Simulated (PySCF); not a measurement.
**C4H4F3NO2 (SMILES O=CN[CH+][CH]OC(F)(F)F) (charge +1, doublet): density, localisation and related maps**

Input file:

```
{"job": {"kind": "epr", "basis": "pcH-1"}, "charge": 1, "multiplicity": 2}
O      3.451613    -0.056463     1.106125
C      3.005425    -0.012714     0.013072
N      1.587620    -0.010039    -0.214596
C      0.724924    -0.033368     0.792049
C     -0.656080    -0.018502     0.639920
O     -1.184958     0.029357    -0.574704
C     -2.575071     0.038833    -0.714434
F     -2.836245     0.089965    -1.989650
F     -3.088134    -1.052469    -0.181642
F     -3.082561     1.087134    -0.096876
H      3.562516     0.029532    -0.929407
H      1.243477     0.026075    -1.174378
H      1.153787    -0.069032     1.791908
H     -1.306988    -0.048783     1.510445
```

Command:

```sh
OMP_NUM_THREADS=1 python probes_run.py task.json out
```

Geometry: GFN2-xTB.

Theory: UKS B3LYP, pcH-1 on C F H N O, non-relativistic, mean-field spin-orbit, GIAO (PySCF 2.14.0, density-fitted response routines).

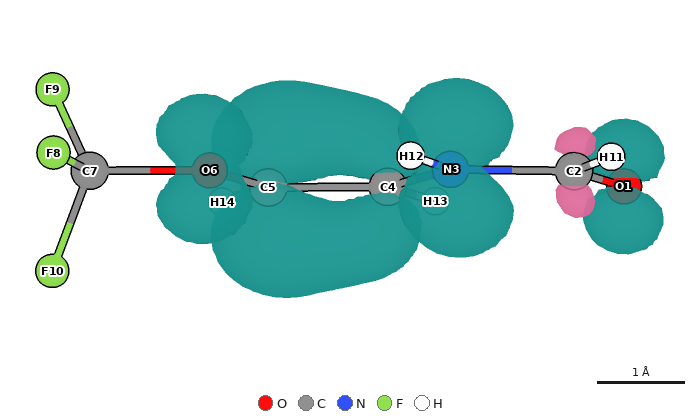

Figure 1. Isosurfaces of the spin density at +0.03 (teal) and −0.03 e/Å³ (pink), seen from one side.

Where is the unpaired spin?

Answer. The unpaired spin (1 electron) lies mostly on C5 (about 0.3), N3 (about 0.2), C4 (about 0.2), O6 (about 0.1) and O1 (about 0.1), in electrons by Hirshfeld's partition.

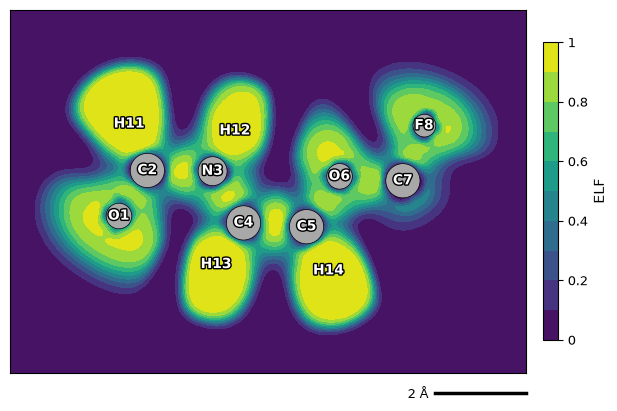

Figure 2. Electron localisation function on the plane of atoms C5, O6 and C7. Grey discs cover the atomic cores.

What do the fields say about this system?

Answer. Atoms in the plane: O, C, N, F and H. C–O (1.18 Å): the ELF peaks at about 0.85 between the atoms: a short, multiple covalent bond. C–F (1.30 Å): the ELF peaks at about 0.85 between the atoms: a shared but strongly polarised pair. C–N (1.33 Å): the ELF peaks at about 0.90 between the atoms (a covalent bond). C–C (1.39 Å): the ELF peaks at about 0.95 between the atoms (a covalent bond). N–H (1.02 Å): the ELF climbs to about 1 towards the hydrogen, as it does in any bond to H: an ordinary covalent bond to hydrogen. The ELF also peaks beside O1, O6 and F8, away from the bonds: non-bonding electrons, paired or unpaired.

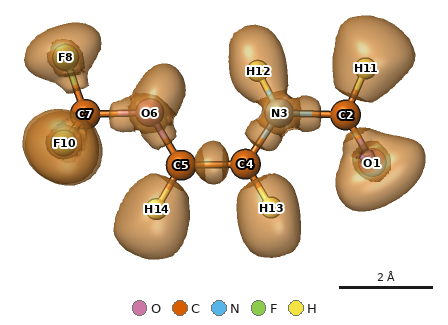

Figure 3. Isosurface of the ELF at 0.75 (orange), seen at a tilt. Only the valence region is drawn (cores and ρ < 0.01 e/Å³ removed).

Describe the localisation domains.

Answer. The surface consists of one region between bonded C–C atoms (shared pairs), four regions around hydrogen nuclei, three regions on F in which the atom's valence shell and bonds are merged and two regions on O in which the atom's valence shell and bonds are merged.

Time and hardware: the PySCF run behind this (14 atoms in its input) took 1.7 min of wall time on one thread of Arm Neoverse V1, with a peak memory of 0.96 GiB. The host was shared with other jobs, which can slow a run.
